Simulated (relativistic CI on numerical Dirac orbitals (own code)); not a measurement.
**Run report: Ru⁵⁺, relativistic CI calculation**

- system: Ru⁵⁺.
- method: Dirac-Coulomb-Breit CI, KLI orbitals optimised for each configuration, model QED (radiative potential, 1s self-energy scaled to tabulated hydrogen-like ionisation energies), multiplet model of core-to-valence dipole absorption in a parametric crystal field (relativistic CI on numerical Dirac orbitals, in-house)

**Summary**

- outcome: converged
- hardware: 1 CPU thread, shared host
- CPU time: 1.6 s

**Notes**

To bear in mind: free-ion energies, so absolute edge positions are off by a few eV from solids.

**Input**
```
atom Ru  Z=44  charge=5  electrons=39
nucleus A=102  rms_radius_fm=4.4809
hamiltonian dirac-coulomb  breit=on  qed=on  c_scale=1
orbitals kli  potential=per-configuration
slater_scale 1
correlation none
mixing on
configurations
  [Kr] 4d3
  [He] 2s2 2p5 3s2 3p6 3d10 4s2 4p6 4d4
end
absorption L2,3 T=80 lorentz=1.6 gauss=0.5
crystal_field D4h 10Dq=47600 Ds=1070 Dt=-120
```

The program writes its results to a structured record and prints no log; tables and figures of this report are taken from that record.

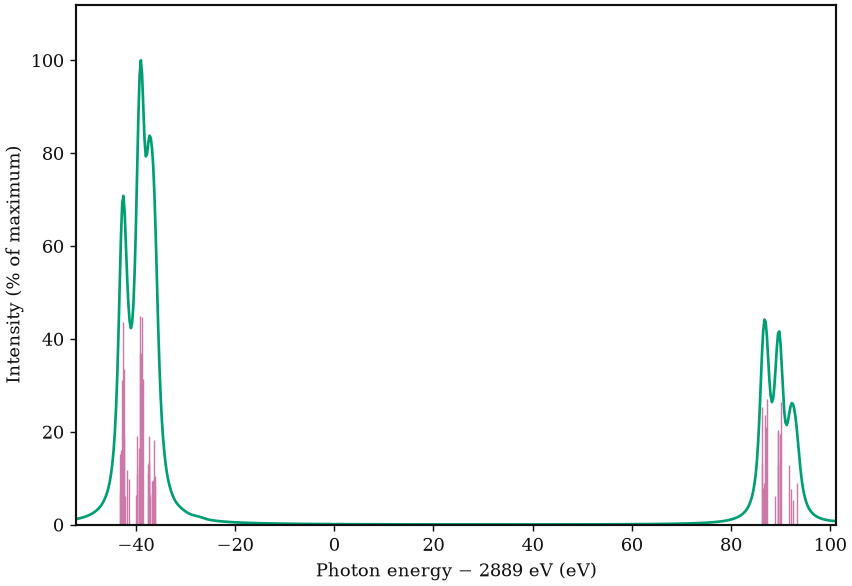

Figure 1. L₂,₃ X-ray absorption of Ru⁵⁺, [Kr] 4d³, in a field of D4h symmetry with 10Dq = 47,600, Ds = 1,070, Dt = −120 cm⁻¹. Sticks are the strongest transitions, on a scale of their own. Multiplet model: relativistic Dirac–Coulomb–Breit theory, one configuration a step, Slater integrals scaled by 1, 80 K, Voigt broadening (Lorentzian 1.6 eV, Gaussian 0.5 eV full widths), computed with a radial Dirac CI code. The main maxima lie at 2846.4 eV (71), 2850.0 eV (100), 2851.8 eV (84), 2975.8 eV (44), 2978.7 eV (42) and 2981.3 eV (26), heights in % of the largest; the centroid is at 2889.1 eV. The lower edge holds 0.69 of the intensity (branching ratio, edges parted at 2920 eV), and the core spin-orbit splitting of the orbitals is 133 eV. The ground state has S = 1.50.

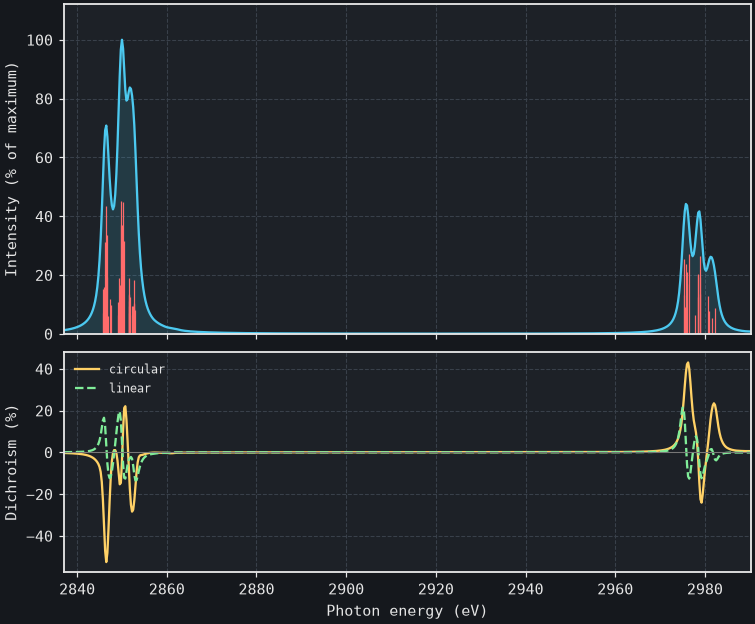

Figure 2. Dichroism is for the ground state at zero temperature, magnetised by an exchange field of 10 meV on Sz (linear: z less the mean of x and y). The ground state has S = 1.50. The circular dichroism (Δm = −1 less Δm = +1) is largest at 2846.5 eV, −53 % of the isotropic maximum; its integrals over the lower and upper edge are −0.043 and 0.048 of the sum over the three polarisations. The magnetised ground state has ⟨Lz⟩ = 0.12 and ⟨Sz⟩ = −1.50.
